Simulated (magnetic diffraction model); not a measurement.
# Magnetic Bragg lines of Tm₃Si₂S₈I

A calculated neutron powder pattern of Tm₃Si₂S₈I in the monoclinic space group C2/c, a = 15.966 Å, b = 7.717 Å, c = 10.755 Å and β = 98.2°, at a wavelength of 2.0775 Å. The crystal is hypothetical, and its magnetic structure is assumed: cycloidal order with propagation vector (1/5, 0, 0), moments of 5.5 μ_B on Tm turning in the plane of a and c; form factor of Tm³⁺. Intensities are relative to the strongest nuclear line (100).

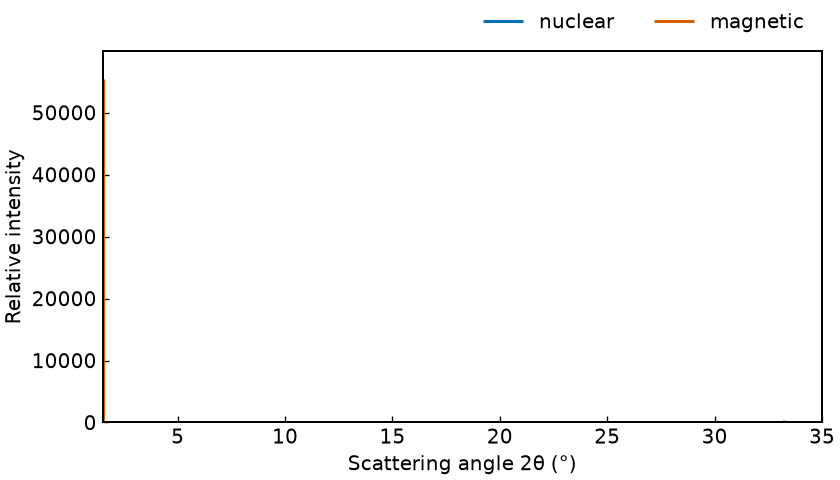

Order with this vector puts magnetic lines where the nuclei give none: the strongest in the plot, 1/5 0 0, is at 1.5°, followed by 1/5 2 −1 at 33.2°. Past 22° no magnetic part reaches 1 % of the strongest one here. Two things weaken it with growing angle: the geometric (Lorentz) factor of a powder pattern, and the form factor of the magnetic electrons.
